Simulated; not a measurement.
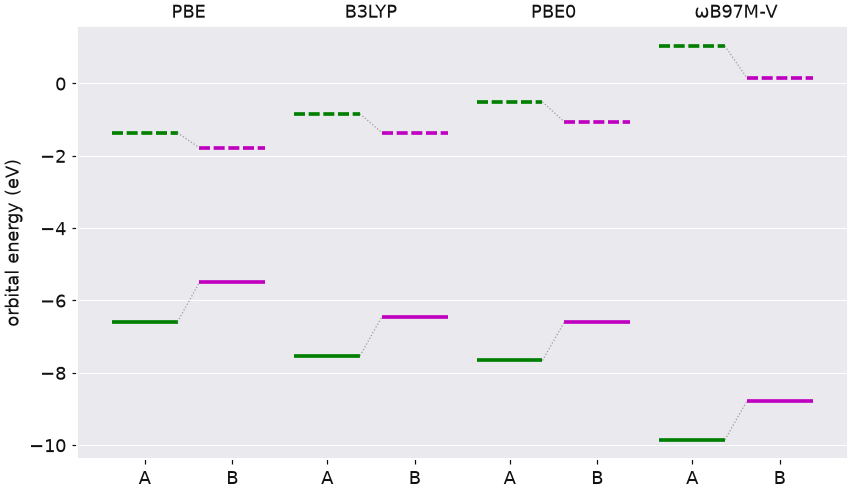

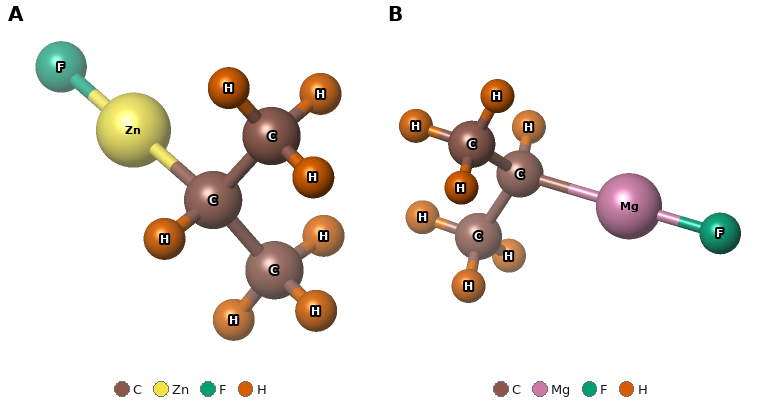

One change: A, C₃H₇FZn (SMILES C[CH](C)[Zn][F]), becomes B, C₃H₇FMg (SMILES C[CH](C)[Mg][F]). ZnF (bound through Zn) on C is replaced by MgF (bound through Mg). HOMO (solid) and LUMO (dashed) computed in def2-TZVPP at PBE0-D4/def2-TZVP geometries, both minima by their frequencies, gas phase. Empty levels above zero depend strongly on the basis.

Question: What does the change do to HOMO and LUMO?

Answer: PBE: the HOMO rises by 1.09 eV, the LUMO falls by 0.41 eV, and the separation goes from 5.22 to 3.72 eV. B3LYP: the HOMO rises by 1.08 eV, the LUMO falls by 0.52 eV, and the separation goes from 6.69 to 5.09 eV. PBE0: the HOMO rises by 1.07 eV, the LUMO falls by 0.55 eV, and the separation goes from 7.15 to 5.53 eV. ωB97M-V: the HOMO rises by 1.07 eV, the LUMO falls by 0.88 eV, and the separation goes from 10.88 to 8.94 eV.

Question: Do the functionals agree on the effect?

Answer: They agree on the direction for both levels; the HOMO shift lies between 1.07 and 1.09 eV and the LUMO shift between −0.88 and −0.41 eV, while the separations themselves differ by up to 5.7 eV between functionals.

Caveats: one conformer of each flexible molecule.
